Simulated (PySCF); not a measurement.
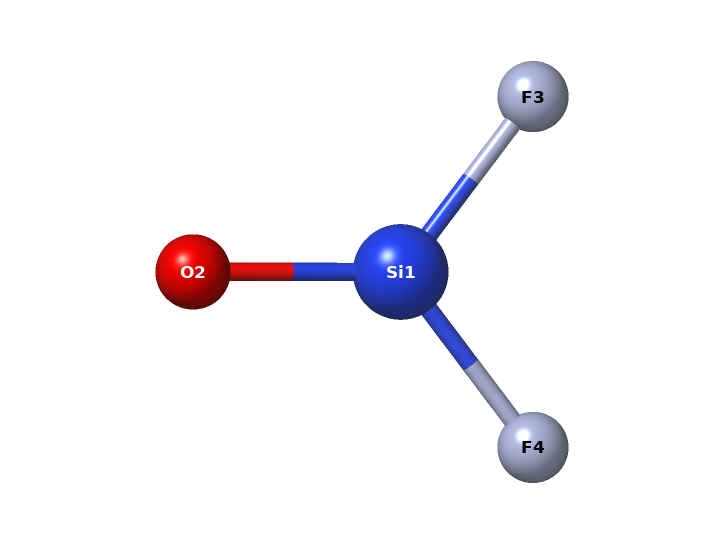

Atoms carry their numbers in the input. The geometry was computed by an optimisation with PBE0-D4/def2-TZVP. No frequency run is at hand to confirm it as a minimum.

Describe the coordination of atom 1.

Answer. Si1 has 3 neighbours (O2 at 1.50, F3 at 1.56, F4 at 1.56 Å); the arrangement is trigonal planar.

The PBE0-D4/def2-TZVP relaxation behind this (4 atoms in its input) needed 86 s on 4 threads of AMD EPYC. The host was shared with other jobs.
